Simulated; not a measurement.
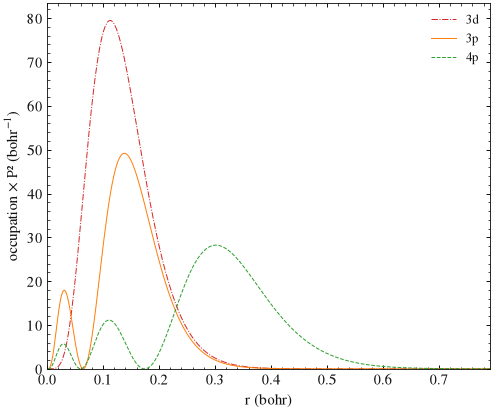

The uranium ion U⁵⁶⁺ in the configuration [Kr]. All numbers are computed, not measured: scalar-relativistic Kohn-Sham, r2SCAN, spin-polarised, spherical densities, finite nucleus (the in-house radial solver).

```
Z 92
configuration [Kr] 5s0 4d0
relativity scalar-relativistic
functional r2scan,r2scan
spin polarised
nucleus finite rms 5.8571 fm
c 137.035999084
```

The plot shows the radial probability densities P² of 4p, 3p and 3d, each times its occupation.

### Describe it and give its main numbers.

3d: outer maximum at 0.113 bohr, ⟨r⟩ = 0.135 bohr, 0 nodes, eigenvalue −6611 eV; 3p: outer maximum at 0.138 bohr, ⟨r⟩ = 0.149 bohr, 1 node, eigenvalue −7478 eV; 4p: outer maximum at 0.302 bohr, ⟨r⟩ = 0.305 bohr, 2 nodes, eigenvalue −3657 eV.

Run time: the run behind this took 0.21 s of wall time on one thread (processor not recorded).
